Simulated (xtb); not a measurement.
# Run report: C₃H₃O, geometry relaxation (part 1 of 3)

- system: C₃H₃O, multiplicity 2, SMILES C#CC[O]
- method: GFN2-xTB (xtb 6.7.1)

The geometry comes from this level: PBE0-D4/def2-TZVP.

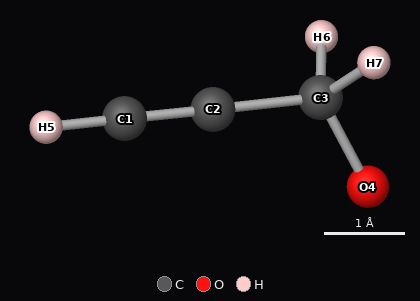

**Figure 1.** The starting structure (ball-and-stick view, seen at a tilt; atoms are numbered from 1 in the order of the input). Bond lengths as drawn: C–C 1.20 to 1.46 Å, C–H 1.06 to 1.11 Å and C–O 1.35 Å.

Input (input.xyz)
```
7

C     -1.21650000     0.83970000    -0.89780000
C     -0.36970000     0.25400000    -0.28250000
C      0.66920000    -0.45150000     0.46580000
O      0.34780000    -1.67260000     0.95720000
H     -1.97330000     1.35330000    -1.44270000
H      1.57920000    -0.56280000    -0.15440000
H      1.02440000     0.17200000     1.30860000
```

Hardware: 1 thread of Intel Xeon (Granite Rapids), 128 GiB of memory available, shared host.

Launch command:
```bash
xtb input.xyz -u 1 --ohess vtight > out.txt
```

Output
```
* xtb version 6.7.1
   ID    Z sym.   atoms
    1    6 C      1-3
    2    8 O      4
    3    1 H      5-7

           -------------------------------------------------
          |                Calculation Setup                |
           -------------------------------------------------

          program call               : xtb input.xyz -u 1 --ohess vtight
          coordinate file            : input.xyz
          omp threads                :                     1

           -------------------------------------------------
          |                 G F N 2 - x T B                 |
           -------------------------------------------------

      * Hamiltonian:
        H0-scaling (s, p, d)           1.850000    2.230000    2.230000
        zeta-weighting                 0.500000
      * Dispersion:
        s8                             2.700000
        a1                             0.520000
        a2                             5.000000
        s9                             5.000000
      * Repulsion:
        kExp                           1.500000    1.000000
        rExp                           1.000000
      * Coulomb:
        alpha                          2.000000
        third order                    shell-resolved
        anisotropic                    true
        a3                             3.000000
        a5                             4.000000
        cn-shift                       1.200000
        cn-exp                         4.000000
        max-rad                        5.000000

          ...................................................
          :                      SETUP                      :
          :.................................................:
          :  # basis functions                  19          :
          :  # atomic orbitals                  19          :
          :  # shells                           11          :
          :  # electrons                        21          :
          :  max. iterations                   250          :
          :  Hamiltonian                  GFN2-xTB          :
          :  restarted?                      false          :
          :  GBSA solvation                  false          :
          :  PC potential                    false          :
          :  electronic temp.          300.0000000     K    :
          :  accuracy                    1.0000000          :
          :  -> integral cutoff          0.2500000E+02      :
          :  -> integral neglect         0.1000000E-07      :
          :  -> SCF convergence          0.1000000E-05 Eh   :
          :  -> wf. convergence          0.1000000E-03 e    :
          :  Broyden damping             0.4000000          :
          :  net charge                          0          :
          :  unpaired electrons                  1          :
          ...................................................

 iter      E             dE          RMSdq      gap      omega  full diag
   1    -12.0002372 -0.120002E+02  0.679E+00    6.31       0.0  T
   2    -12.0208786 -0.206414E-01  0.373E+00    5.00       1.0  T
   3    -12.0059478  0.149307E-01  0.247E+00    6.26       1.0  T
   4    -12.0223630 -0.164152E-01  0.894E-01    5.48       1.0  T
   5    -12.0291116 -0.674862E-02  0.249E-01    5.63       1.0  T
   6    -12.0294354 -0.323720E-03  0.124E-01    5.74       1.0  T
   7    -12.0294403 -0.496548E-05  0.663E-02    5.79       1.0  T
   8    -12.0294602 -0.199080E-04  0.878E-03    5.76       4.3  T
   9    -12.0294604 -0.184524E-06  0.372E-03    5.77      10.2  T
  10    -12.0294605 -0.876321E-07  0.113E-03    5.77      33.5  T
  11    -12.0294605 -0.441583E-08  0.128E-04    5.77     296.1  T
  12    -12.0294605 -0.351044E-10  0.321E-05    5.77    1175.6  T

   *** convergence criteria satisfied after 12 iterations ***

         #    Occupation            Energy/Eh            Energy/eV
      -------------------------------------------------------------
         1        2.0000           -0.6891937             -18.7539
       ...           ...                  ...                  ...
         5        2.0000           -0.5513533             -15.0031
         6        2.0000           -0.5323772             -14.4867
         7        2.0000           -0.5137398             -13.9796
         8        2.0000           -0.4487309             -12.2106
         9        2.0000           -0.4450394             -12.1101
        10        1.9996           -0.4147011             -11.2846
        11        1.0004           -0.3996282             -10.8744 (HOMO)
        12                         -0.1877249              -5.1083 (LUMO)
        13                         -0.1821750              -4.9572
        14                          0.0212529               0.5783
        15                          0.1510481               4.1102
        16                          0.1610436               4.3822
       ...                                ...                  ...
        19                          1.3720016              37.3341
      -------------------------------------------------------------
                  HL-Gap            0.2119033 Eh            5.7662 eV
             Fermi-level           -0.3504206 Eh           -9.5354 eV

 SCC (total)                   0 d,  0 h,  0 min,  0.002 sec
 SCC setup                      ...        0 min,  0.000 sec (  2.312%)
 Dispersion                     ...        0 min,  0.000 sec (  1.275%)
 classical contributions        ...        0 min,  0.000 sec (  0.429%)
 integral evaluation            ...        0 min,  0.000 sec ( 18.138%)
 iterations                     ...        0 min,  0.001 sec ( 52.258%)
 molecular gradient             ...        0 min,  0.000 sec ( 22.340%)
 printout                       ...        0 min,  0.000 sec (  2.921%)

         :::::::::::::::::::::::::::::::::::::::::::::::::::::
         ::                     SUMMARY                     ::
         :::::::::::::::::::::::::::::::::::::::::::::::::::::
         :: total energy             -11.835371645240 Eh    ::
         :: gradient norm              0.046254520527 Eh/a0 ::
         :: HOMO-LUMO gap              5.766182470120 eV    ::
         ::.................................................::
         :: SCC energy               -12.029460330281 Eh    ::
         :: -> isotropic ES            0.030319947326 Eh    ::
         :: -> anisotropic ES         -0.000763759740 Eh    ::
         :: -> anisotropic XC          0.008196795090 Eh    ::
         :: -> dispersion             -0.002507254187 Eh    ::
         :: repulsion energy           0.194088685041 Eh    ::
         :: add. restraining           0.000000000000 Eh    ::
         :: total charge              -0.000000000000 e     ::
         :::::::::::::::::::::::::::::::::::::::::::::::::::::

      -----------------------------------------------------------
     |                   =====================                   |
     |                        A N C O P T                        |
     |                   =====================                   |
     |               Approximate Normal Coordinate               |
     |                Rational Function Optimizer                |
      -----------------------------------------------------------
      -----------------------------------------------------------
     |                   =====================                   |
     |                        A N C O P T                        |
     |                   =====================                   |
     |               Approximate Normal Coordinate               |
     |                Rational Function Optimizer                |
      -----------------------------------------------------------

          ...................................................
          :                      SETUP                      :
          :.................................................:
          :   optimization level         verytight          :
          :   max. optcycles                   200          :
          :   ANC micro-cycles                  20          :
          :   degrees of freedom                15          :
          :.................................................:
          :   RF solver                   davidson          :
          :   write xtbopt.log                true          :
          :   linear?                        false          :
          :   energy convergence         0.1000000E-06 Eh   :
          :   grad. convergence          0.2000000E-03 Eh/α :
          :   maxmium RF displ.          1.0000000          :
          :   Hlow (freq-cutoff)         0.1000000E-01      :
          :   Hmax (freq-cutoff)         5.0000000          :
          :   S6 in model hess.         20.0000000          :
          ...................................................

generating ANC from exact Hessian ...
Using Lindh-Hessian (1995)
 Shifting diagonal of input Hessian by    8.7278951207512157E-003
 Lowest  eigenvalues of input Hessian
    0.000000    0.000000    0.000000    0.000000    0.000000    0.000000
    0.010000    0.012384    0.048497    0.098902    0.103079    0.127987
    0.143063    0.189251    0.336521    0.653783    0.725129    1.002028
 Highest eigenvalues
    0.653783    0.725129    1.002028    1.140533    1.576586    2.516827

........................................................................
.............................. CYCLE    1 ..............................
........................................................................

 iter      E             dE          RMSdq      gap      omega  full diag
   1    -12.0294605 -0.120295E+02  0.252E-05    5.77       0.0  T
   2    -12.0294605 -0.204814E-11  0.196E-05    5.77    1927.0  T
   3    -12.0294605 -0.253308E-11  0.572E-06    5.77    6611.8  T
     SCC iter.                  ...        0 min,  0.000 sec
     gradient                   ...        0 min,  0.000 sec
 * total energy  :   -11.8353716 Eh     change       -0.5032419E-11 Eh
   gradient norm :     0.0462546 Eh/α   predicted     0.0000000E+00 (-100.00%)
   displ. norm   :     0.0566889 α      lambda       -0.1646180E-02
   maximum displ.:     0.0347581 α      in ANC's #4, #6, #14, ...

........................................................................
.............................. CYCLE    2 ..............................
........................................................................

 iter      E             dE          RMSdq      gap      omega  full diag
   1    -12.0340240 -0.120340E+02  0.140E-01    5.72       0.0  T
   2    -12.0340559 -0.318653E-04  0.856E-02    5.74       1.0  T
   3    -12.0340551  0.825816E-06  0.656E-02    5.73       1.0  T
   4    -12.0340716 -0.165529E-04  0.327E-02    5.74       1.2  T
   5    -12.0340752 -0.353461E-05  0.422E-03    5.74       9.0  T
   6    -12.0340752 -0.663816E-07  0.243E-03    5.74      15.6  T
   7    -12.0340752 -0.518959E-08  0.275E-04    5.74     137.4  T
   8    -12.0340752 -0.280735E-10  0.106E-04    5.74     356.8  T
     SCC iter.                  ...        0 min,  0.000 sec
     gradient                   ...        0 min,  0.000 sec
 * total energy  :   -11.8365998 Eh     change       -0.1228174E-02 Eh
   gradient norm :     0.0256027 Eh/α   predicted    -0.8257365E-03 ( -32.77%)
   displ. norm   :     0.0563460 α      lambda       -0.1050577E-02
   maximum displ.:     0.0358025 α      in ANC's #14, #6, #8, ...

........................................................................
.............................. CYCLE    3 ..............................
........................................................................

 iter      E             dE          RMSdq      gap      omega  full diag
   1    -12.0367736 -0.120368E+02  0.193E-01    5.67       0.0  T
   2    -12.0368365 -0.629502E-04  0.101E-01    5.70       1.0  T
   3    -12.0368286  0.786658E-05  0.693E-02    5.69       1.0  T
   4    -12.0368335 -0.490308E-05  0.485E-02    5.70       1.0  T
   5    -12.0368472 -0.136042E-04  0.317E-03    5.69      11.9  T
   6    -12.0368472 -0.117201E-07  0.208E-03    5.70      18.2  T
   7    -12.0368472 -0.670260E-08  0.297E-04    5.70     127.3  T
   8    -12.0368472 -0.514984E-10  0.999E-05    5.70     378.2  T
     SCC iter.                  ...        0 min,  0.000 sec
     gradient                   ...        0 min,  0.000 sec
 * total energy  :   -11.8371590 Eh     change       -0.5591494E-03 Eh
   gradient norm :     0.0069657 Eh/α   predicted    -0.5269570E-03 (  -5.76%)
   displ. norm   :     0.0169112 α      lambda       -0.7220102E-04
   maximum displ.:     0.0112870 α      in ANC's #4, #9, #8, ...

........................................................................
.............................. CYCLE    4 ..............................
........................................................................

 iter      E             dE          RMSdq      gap      omega  full diag
   1    -12.0359167 -0.120359E+02  0.435E-02    5.69       0.0  T
   2    -12.0359169 -0.244632E-06  0.258E-02    5.69       1.5  T
   3    -12.0359146  0.227088E-05  0.230E-02    5.69       1.6  T
   4    -12.0359176 -0.293095E-05  0.451E-03    5.69       8.4  T
   5    -12.0359177 -0.142229E-06  0.415E-04    5.69      91.0  T
   6    -12.0359177 -0.383089E-09  0.244E-04    5.69     155.1  T
     SCC iter.                  ...        0 min,  0.000 sec
     gradient                   ...        0 min,  0.000 sec
 * total energy  :   -11.8372086 Eh     change       -0.4959438E-04 Eh
   gradient norm :     0.0031149 Eh/α   predicted    -0.3611026E-04 ( -27.19%)
   displ. norm   :     0.0115557 α      lambda       -0.2195628E-04
   maximum displ.:     0.0077441 α      in ANC's #4, #9, #3, ...
```

Timing: the xtb run behind this (7 atoms in its input) took 0.08 s of wall time on one thread of Intel Xeon 6975P-C (Granite Rapids). The machine was shared, so the time is rough.
